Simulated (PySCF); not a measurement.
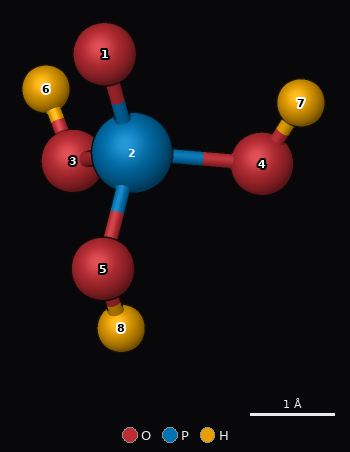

PH3O4, before the relaxation. The picture is a ball-and-stick view, seen from a free direction.

The start comes from GFN2-xTB.

All numbers below come from PySCF, PBE0-D3(BJ)/def2-SVP geometry optimisation, gas phase.

```xyz
8

O     0.5886   -0.2246    1.6218
P     0.0090   -0.1059    0.2910
O    -0.5415    1.3492   -0.0886
O     1.0360   -0.4315   -0.9011
O    -1.2315   -1.0293   -0.0250
H    -0.1616    1.9936    0.5044
H     1.8752   -0.6829   -0.5216
H    -1.5651   -0.8591   -0.9054
```

Q: Where does the relaxation end?

A: After 16 geometry steps the energy has fallen by 5.79 kJ/mol. The largest moves after the best rigid fit, 0.20 Å, are those of O4 and H6. Largest moves by element: H 0.20 Å, O 0.20 Å, P 0.05 Å. Among the contacts that change: P2–O5 1.578 → 1.598 Å, O1–P2 1.456 → 1.470 Å, O3–H6 0.955 → 0.966 Å, P2–O4 1.607 → 1.617 Å. Among the angles between lasting bonds that change: O1–P2–O3 115.3° → 118.6°, P2–O3–H6 109.2° → 112.0°, P2–O5–H8 110.7° → 113.4°. Among other motions, groups turn about P2–O3 by about 25°, P2–O4 by about 20°.

Step by step:

```tsv
step	E − E(0), kJ/mol
0	0.00
1	-3.95
2	-4.17
3	-4.32
4	-4.66
5	-5.03
6	-5.29
7	-5.40
8	-5.42
9	-5.54
10	-5.61
11	-5.69
12	-5.71
13	-5.74
14	-5.77
15	-5.78
16	-5.79
```

The structure at the end:

```xyz
8

O     0.5745   -0.3172    1.6798
P     0.0179   -0.0962    0.3379
O    -0.6359    1.3337    0.0009
O     1.0943   -0.2486   -0.8596
O    -1.1914   -1.0677   -0.0477
H    -0.0977    2.0644    0.3308
H     1.8348   -0.7932   -0.5620
H    -1.5874   -0.8656   -0.9046
```

The end point in the same view:

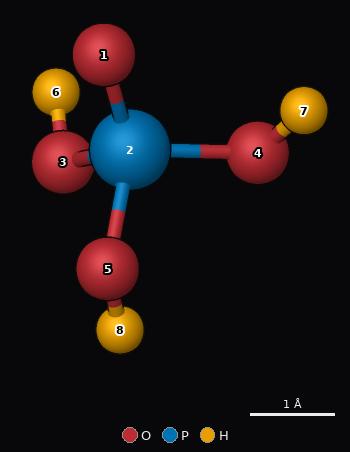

The PBE0-D3(BJ)/def2-SVP geometry optimisation behind this (8 atoms in its input) took 57 s of wall time on one thread of Intel Xeon Platinum 8259CL, with a peak memory of 0.4 GiB. The host was shared with other jobs, which can slow a run.
